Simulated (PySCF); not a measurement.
## EPR calculation, with input and output: CHF3O2Si

System: CHF3O2Si, multiplicity 3, SMILES O[C]O[Si](F)(F)F.
Method: UKS BHandHLYP, IGLO-III on C F O Si, pcH-1 on H, non-relativistic, mean-field spin-orbit, GIAO (PySCF 2.14.0).

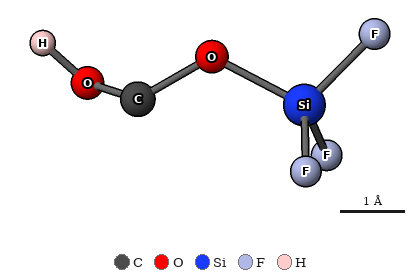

Figure 1. The input geometry (ball-and-stick view, seen at a tilt).

The input:
```
{"job": {"kind": "epr", "xc": "BHandHLYP"}, "charge": 0, "multiplicity": 3}
C      1.235024    -0.438820     0.358384
O      1.651304    -1.688687     0.256560
O     -0.053062    -0.112774     0.638603
Si    -0.965000     0.818571    -0.356812
F     -0.325356     2.263086    -0.541079
F     -1.123200     0.164045    -1.797892
F     -2.395674     0.968354     0.316147
H      2.022128    -2.002360     1.098119
```

The first line tells a small driver script what to run in PySCF; the rest is the geometry in Å.

Launched with:
```bash
OMP_NUM_THREADS=1 python <driver script> task.json out
```

What the program printed:
```
UKS, coarse grid
  cycle   1  E = -778.13004544  |g| = 7.54e-01
  cycle   2  E = -778.11357122  |g| = 8.45e-01
  cycle   3  E = -778.32095103  |g| = 5.03e-02
  cycle   4  E = -778.32240319  |g| = 2.44e-02
  cycle   5  E = -778.32272978  |g| = 1.32e-02
  cycle   6  E = -778.32282756  |g| = 3.41e-03
  cycle   7  E = -778.32284433  |g| = 1.68e-03
  cycle   8  E = -778.32284563  |g| = 9.19e-04
UKS, final grid
  cycle   1  E = -778.32285767  |g| = 1.02e-03
  cycle   2  E = -778.32285757  |g| = 1.27e-03
  cycle   3  E = -778.32285805  |g| = 9.85e-05
  cycle   4  E = -778.32285807  |g| = 8.19e-05
  cycle   5  E = -778.32285807  |g| = 7.47e-06
E = -778.32285807 Eh   <S^2> = 2.0069 (exact 2.0000)
g shifts (ppm)      1          2          3
  rmc          -215       -215       -215
  gc             41         -6          6
  oz_so        -240        481        522
  total        -414        260        313
hyperfine (MHz)  atom isotope    a_iso     a_fc   dipolar eigenvalues
    0   13C     497.83     497.97    -73.60      1.60     72.01
    1   17O     -53.92     -53.95    -24.92      6.03     18.89
    2   17O     -45.44     -45.48    -17.76     -2.20     19.96
    3  29Si     -20.85     -20.87     -3.33      1.12      2.21
    4   19F      -4.42      -4.42     -1.30     -0.90      2.20
    5   19F       2.73       2.72     -4.01     -0.45      4.47
    6   19F       5.38       5.39     -3.06     -2.63      5.68
    7    1H      66.95      66.93    -11.55     -6.85     18.40
zero-field splitting (cm-1)  D = -0.4035  E = -0.1001  (spin-spin 0.6004, spin-orbit -0.2880)
```

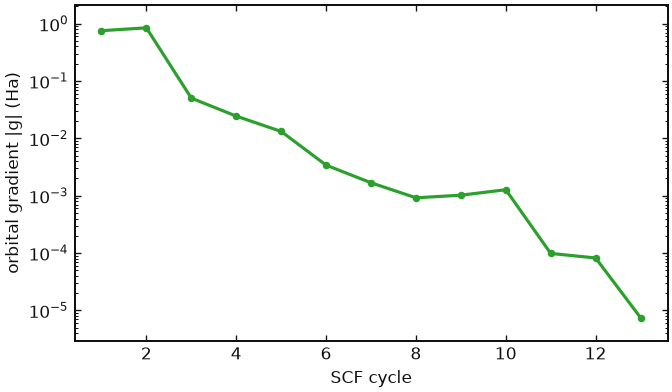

Figure 2. Convergence of the self-consistent field: orbital gradient |g| against the SCF cycle. All cycles printed in the log are drawn one after another.

Key numbers:

| quantity | value |
| --- | --- |
| outcome | converged |
| total energy | −778.322858 hartree |
| ⟨S²⟩ | 2.007 |
| isotropic g | 2.0024 |
| hardware | 1 CPU thread, shared host |
| wall time | 96 s |
| peak memory | 1 GiB |

Hardware: one thread of Arm Neoverse V2. The machine was shared with other jobs.
